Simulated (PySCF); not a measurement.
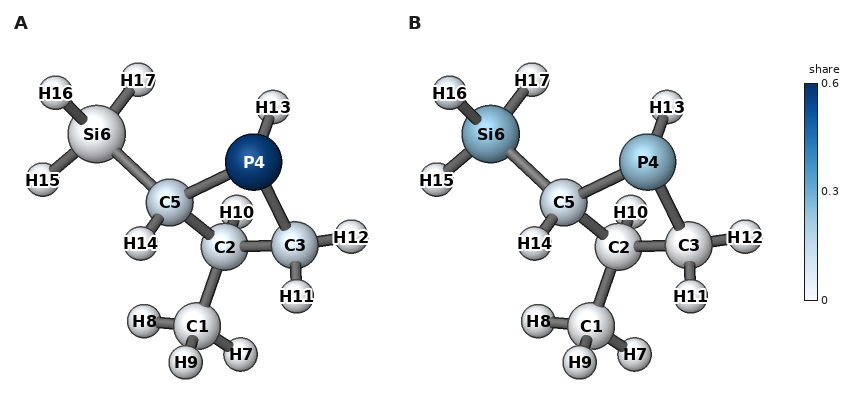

Each panel colours the atoms by their Löwdin share in one orbital (up to four of the largest shares; other atoms are shown as zero). The computed structure is the end point of a GFN2-xTB optimisation. No frequency run is at hand to confirm it as a minimum. Level of theory: CAM-B3LYP/def2-SVPD (PySCF 2.14.0).

### The panels show the HOMO, LUMO, in some order. Which is which?

A: HOMO, −8.04 eV; P4 0.56, C5 0.11, C3 0.10, C2 0.08
B: LUMO, 1.07 eV; Si6 0.25, P4 0.23, C5 0.09, H16 0.06

The geometry is semi-empirical. Around P, Si such bond lengths and angles can be off by a tenth of an ångström or more and by several degrees, and values that hang on the shape move with them.

Run time: the TDDFT CAM-B3LYP/def2-SVPD run behind this (17 atoms in its input) took 43 s of wall time on one thread of Arm Neoverse V1, with a peak memory of 0.97 GiB. The host was shared, so the time is rough.
